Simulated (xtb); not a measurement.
Geometry relaxation of SiP3H5 (part 1 of 2)

- system: SiP3H5, SMILES [SiH3]p1[pH][pH]1
- method: GFN2-xTB (xtb 6.7.1)

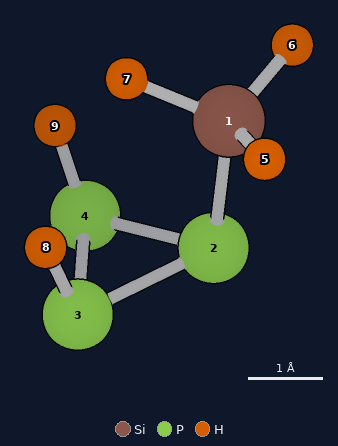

**Figure 1.** The structure as given in the input (ball-and-stick view, seen at a tilt; atoms are numbered from 1 in the order of the input).

Summary

| quantity | value |
| --- | --- |
| outcome | converged |
| electrons treated | 24 |
| total energy | −11.843449 hartree |
| dispersion energy | −0.008944 hartree |
| basis functions | 45 |
| HOMO | −10.56 eV |
| LUMO | −7.39 eV |
| dipole moment | 3.76 D |
| hardware | 1 thread of Intel Xeon @ 2.50GHz (Skylake/Cascade Lake), 189 GiB of memory available, shared host |
| peak memory | 0.07 GiB |

Notes

Settings noted for this run: method = gfn2-xtb; task = optimise; opt_level = sloppy; x = {}; partner = base. These settings are looser than, or depart from, a standard set-up, so the numbers are not reference values for this system.

The input (start.xyz)
```
9

Si    -0.62022     0.89835    -0.87693
P     -1.19154    -0.79398     0.52855
P      0.44082    -2.14734     0.50981
P      0.29980    -0.75762     2.06664
H     -0.92180     0.46594    -2.18751
H     -1.34945     2.13728    -0.37808
H      0.91295     1.10310    -0.83089
H      1.32087    -1.39610    -0.34914
H      1.12653     0.32008     1.63792
```

File .CHRG
```
0
```

File .UHF
```
0
```

Launched with:
```bash
xtb --opt sloppy --parallel 1 -- start.xyz > xtb.out
```

The program's output
```
* xtb version 6.7.1
   ID    Z sym.   atoms
    1   14 Si     1
    2   15 P      2-4
    3    1 H      5-9

           -------------------------------------------------
          |                Calculation Setup                |
           -------------------------------------------------

          program call               : xtb --opt sloppy --parallel 1 -- start.xyz
          coordinate file            : start.xyz
          omp threads                :                     1

           -------------------------------------------------
          |                 G F N 2 - x T B                 |
           -------------------------------------------------

      * Hamiltonian:
        H0-scaling (s, p, d)           1.850000    2.230000    2.230000
        zeta-weighting                 0.500000
      * Dispersion:
        s8                             2.700000
        a1                             0.520000
        a2                             5.000000
        s9                             5.000000
      * Repulsion:
        kExp                           1.500000    1.000000
        rExp                           1.000000
      * Coulomb:
        alpha                          2.000000
        third order                    shell-resolved
        anisotropic                    true
        a3                             3.000000
        a5                             4.000000
        cn-shift                       1.200000
        cn-exp                         4.000000
        max-rad                        5.000000

          ...................................................
          :                      SETUP                      :
          :.................................................:
          :  # basis functions                  45          :
          :  # atomic orbitals                  41          :
          :  # shells                           17          :
          :  # electrons                        24          :
          :  max. iterations                   250          :
          :  Hamiltonian                  GFN2-xTB          :
          :  restarted?                      false          :
          :  GBSA solvation                  false          :
          :  PC potential                    false          :
          :  electronic temp.          300.0000000     K    :
          :  accuracy                    1.0000000          :
          :  -> integral cutoff          0.2500000E+02      :
          :  -> integral neglect         0.1000000E-07      :
          :  -> SCF convergence          0.1000000E-05 Eh   :
          :  -> wf. convergence          0.1000000E-03 e    :
          :  Broyden damping             0.4000000          :
          :  net charge                          0          :
          :  unpaired electrons                  0          :
          ...................................................

 iter      E             dE          RMSdq      gap      omega  full diag
   1    -11.7940196 -0.117940E+02  0.805E+00    3.07       0.0  T
   2    -11.9037755 -0.109756E+00  0.334E+00    3.42       1.0  T
   3    -11.9071989 -0.342343E-02  0.244E+00    3.35       1.0  T
   4    -11.9087426 -0.154361E-02  0.915E-01    3.36       1.0  T
   5    -11.9089207 -0.178130E-03  0.769E-01    3.35       1.0  T
   6    -11.9091818 -0.261143E-03  0.255E-01    3.36       1.0  T
   7    -11.9092006 -0.187442E-04  0.817E-02    3.35       1.0  T
   8    -11.9092023 -0.173535E-05  0.483E-02    3.35       1.0  T
   9    -11.9092028 -0.494748E-06  0.280E-02    3.35       1.2  T
  10    -11.9092030 -0.210135E-06  0.165E-02    3.35       2.0  T
  11    -11.9092031 -0.141192E-06  0.659E-03    3.35       5.1  T
  12    -11.9092032 -0.183457E-07  0.205E-03    3.35      16.2  T
  13    -11.9092032 -0.843693E-09  0.775E-04    3.35      43.0  T
  14    -11.9092032 -0.109134E-09  0.152E-04    3.35     219.2  T

   *** convergence criteria satisfied after 14 iterations ***

         #    Occupation            Energy/Eh            Energy/eV
      -------------------------------------------------------------
         1        2.0000           -0.7567436             -20.5920
       ...           ...                  ...                  ...
         6        2.0000           -0.4662949             -12.6885
         7        2.0000           -0.4612904             -12.5524
         8        2.0000           -0.4471361             -12.1672
         9        2.0000           -0.4291099             -11.6767
        10        2.0000           -0.4205335             -11.4433
        11        2.0000           -0.3991708             -10.8620
        12        2.0000           -0.3875195             -10.5449 (HOMO)
        13                         -0.2642888              -7.1917 (LUMO)
        14                         -0.2508799              -6.8268
        15                         -0.2346660              -6.3856
        16                         -0.2127186              -5.7884
        17                         -0.2003623              -5.4521
       ...                                ...                  ...
        41                          1.2708072              34.5804
      -------------------------------------------------------------
                  HL-Gap            0.1232307 Eh            3.3533 eV
             Fermi-level           -0.3259041 Eh           -8.8683 eV

 SCC (total)                   0 d,  0 h,  0 min,  0.024 sec
 SCC setup                      ...        0 min,  0.000 sec (  0.644%)
 Dispersion                     ...        0 min,  0.000 sec (  1.015%)
 classical contributions        ...        0 min,  0.000 sec (  0.108%)
 integral evaluation            ...        0 min,  0.004 sec ( 17.444%)
 iterations                     ...        0 min,  0.012 sec ( 50.836%)
 molecular gradient             ...        0 min,  0.007 sec ( 28.802%)
 printout                       ...        0 min,  0.000 sec (  1.040%)

         :::::::::::::::::::::::::::::::::::::::::::::::::::::
         ::                     SUMMARY                     ::
         :::::::::::::::::::::::::::::::::::::::::::::::::::::
         :: total energy             -11.834709865229 Eh    ::
         :: gradient norm              0.083557648942 Eh/a0 ::
         :: HOMO-LUMO gap              3.353277879574 eV    ::
         ::.................................................::
         :: SCC energy               -11.909196908925 Eh    ::
         :: -> isotropic ES            0.021755215736 Eh    ::
         :: -> anisotropic ES         -0.006837458217 Eh    ::
         :: -> anisotropic XC          0.004321472313 Eh    ::
         :: -> dispersion             -0.008960922872 Eh    ::
         :: repulsion energy           0.074487043696 Eh    ::
         :: add. restraining           0.000000000000 Eh    ::
         :: total charge              -0.000000000000 e     ::
         :::::::::::::::::::::::::::::::::::::::::::::::::::::

      -----------------------------------------------------------
     |                   =====================                   |
     |                        A N C O P T                        |
     |                   =====================                   |
     |               Approximate Normal Coordinate               |
     |                Rational Function Optimizer                |
      -----------------------------------------------------------
      -----------------------------------------------------------
     |                   =====================                   |
     |                        A N C O P T                        |
     |                   =====================                   |
     |               Approximate Normal Coordinate               |
     |                Rational Function Optimizer                |
      -----------------------------------------------------------

          ...................................................
          :                      SETUP                      :
          :.................................................:
          :   optimization level            sloppy          :
          :   max. optcycles                   200          :
          :   ANC micro-cycles                  20          :
          :   degrees of freedom                21          :
          :.................................................:
          :   RF solver                   davidson          :
          :   write xtbopt.log                true          :
          :   linear?                        false          :
          :   energy convergence         0.1000000E-03 Eh   :
          :   grad. convergence          0.6000000E-02 Eh/α :
          :   maxmium RF displ.          1.0000000          :
          :   Hlow (freq-cutoff)         0.1000000E-01      :
          :   Hmax (freq-cutoff)         5.0000000          :
          :   S6 in model hess.         20.0000000          :
          ...................................................

generating ANC from exact Hessian ...
Using Lindh-Hessian (1995)
 Shifting diagonal of input Hessian by    1.0233688749491720E-002
 Lowest  eigenvalues of input Hessian
    0.000000    0.000000    0.000000    0.010000    0.000000    0.000000
    0.000000    0.010584    0.011229    0.012597    0.013336    0.013479
    0.015288    0.017747    0.021976    0.024605    0.027109    0.033465
 Highest eigenvalues
    0.289353    0.351139    0.443993    0.553658    0.598241    0.668761

........................................................................
.............................. CYCLE    1 ..............................
........................................................................

 iter      E             dE          RMSdq      gap      omega  full diag
   1    -11.9092032 -0.119092E+02  0.648E-05    3.35       0.0  T
   2    -11.9092032 -0.185452E-11  0.479E-05    3.35     696.4  T
   3    -11.9092032 -0.328626E-12  0.317E-05    3.35    1053.1  T
     SCC iter.                  ...        0 min,  0.003 sec
     gradient                   ...        0 min,  0.007 sec
 * total energy  :   -11.8347099 Eh     change       -0.1891998E-10 Eh
   gradient norm :     0.0835576 Eh/α   predicted     0.0000000E+00 (-100.00%)
   displ. norm   :     0.3123215 α      lambda       -0.1792241E-01
   maximum displ.:     0.1737554 α      in ANC's #10, #17, #9, ...

........................................................................
.............................. CYCLE    2 ..............................
........................................................................

 iter      E             dE          RMSdq      gap      omega  full diag
   1    -11.9057924 -0.119058E+02  0.109E+00    3.13       0.0  T
   2    -11.9066778 -0.885355E-03  0.580E-01    3.14       1.0  T
   3    -11.9067097 -0.319676E-04  0.333E-01    3.14       1.0  T
   4    -11.9067220 -0.122846E-04  0.147E-01    3.14       1.0  T
   5    -11.9067251 -0.303024E-05  0.752E-02    3.14       1.0  T
   6    -11.9067268 -0.177077E-05  0.459E-02    3.14       1.0  T
   7    -11.9067275 -0.631623E-06  0.184E-02    3.14       1.8  T
   8    -11.9067276 -0.125680E-06  0.927E-03    3.14       3.6  T
   9    -11.9067276 -0.112726E-07  0.327E-03    3.14      10.2  T
  10    -11.9067276 -0.255166E-08  0.149E-03    3.14      22.3  T
  11    -11.9067276 -0.603421E-09  0.703E-04    3.14      47.4  T
  12    -11.9067276 -0.158519E-09  0.312E-04    3.14     106.7  T
     SCC iter.                  ...        0 min,  0.011 sec
     gradient                   ...        0 min,  0.006 sec
 * total energy  :   -11.8423972 Eh     change       -0.7687303E-02 Eh
   gradient norm :     0.0224401 Eh/α   predicted    -0.9835323E-02 (  27.94%)
   displ. norm   :     0.2303300 α      lambda       -0.2426422E-02
   maximum displ.:     0.1346722 α      in ANC's #10, #8, #3, ...

........................................................................
.............................. CYCLE    3 ..............................
........................................................................

 iter      E             dE          RMSdq      gap      omega  full diag
   1    -11.9121134 -0.119121E+02  0.610E-01    3.11       0.0  T
   2    -11.9122584 -0.145077E-03  0.363E-01    3.10       1.0  T
   3    -11.9122713 -0.128463E-04  0.202E-01    3.10       1.0  T
   4    -11.9122761 -0.482761E-05  0.982E-02    3.10       1.0  T
   5    -11.9122778 -0.165490E-05  0.500E-02    3.10       1.0  T
   6    -11.9122783 -0.483322E-06  0.204E-02    3.10       1.6  T
   7    -11.9122783 -0.896245E-07  0.760E-03    3.10       4.4  T
   8    -11.9122784 -0.970781E-08  0.309E-03    3.10      10.8  T
   9    -11.9122784 -0.368188E-08  0.114E-03    3.10      29.2  T
  10    -11.9122784 -0.599430E-09  0.632E-04    3.10      52.7  T
  11    -11.9122784 -0.155108E-09  0.309E-04    3.10     108.0  T
     SCC iter.                  ...        0 min,  0.010 sec
     gradient                   ...        0 min,  0.006 sec
 * total energy  :   -11.8429988 Eh     change       -0.6016461E-03 Eh
   gradient norm :     0.0134382 Eh/α   predicted    -0.1277574E-02 ( 112.35%)
   displ. norm   :     0.1215923 α      lambda       -0.1084765E-02
   maximum displ.:     0.0631481 α      in ANC's #10, #9, #8, ...

........................................................................
.............................. CYCLE    4 ..............................
........................................................................

 iter      E             dE          RMSdq      gap      omega  full diag
   1    -11.9145266 -0.119145E+02  0.335E-01    3.19       0.0  T
   2    -11.9145814 -0.547850E-04  0.202E-01    3.21       1.0  T
   3    -11.9145866 -0.519005E-05  0.123E-01    3.21       1.0  T
   4    -11.9145892 -0.258979E-05  0.740E-02    3.21       1.0  T
   5    -11.9145903 -0.113949E-05  0.396E-02    3.21       1.0  T
   6    -11.9145905 -0.226601E-06  0.256E-02    3.21       1.3  T
   7    -11.9145909 -0.353550E-06  0.661E-03    3.21       5.0  T
   8    -11.9145909 -0.490964E-08  0.366E-03    3.21       9.1  T
   9    -11.9145909 -0.178744E-08  0.137E-03    3.21      24.3  T
  10    -11.9145909 -0.477508E-09  0.693E-04    3.21      48.1  T
  11    -11.9145909 -0.120467E-09  0.281E-04    3.21     118.5  T
     SCC iter.                  ...        0 min,  0.009 sec
     gradient                   ...        0 min,  0.007 sec
 * total energy  :   -11.8434330 Eh     change       -0.4341419E-03 Eh
   gradient norm :     0.0051070 Eh/α   predicted    -0.5504004E-03 (  26.78%)
   displ. norm   :     0.0703704 α      lambda       -0.1701050E-03
   maximum displ.:     0.0398249 α      in ANC's #9, #10, #3, ...

........................................................................
.............................. CYCLE    5 ..............................
........................................................................
```

The xtb run behind this (9 atoms in its input) took 0.21 s on one thread of Intel Xeon at 2.5 GHz (Skylake/Cascade Lake). The machine was shared with other jobs.
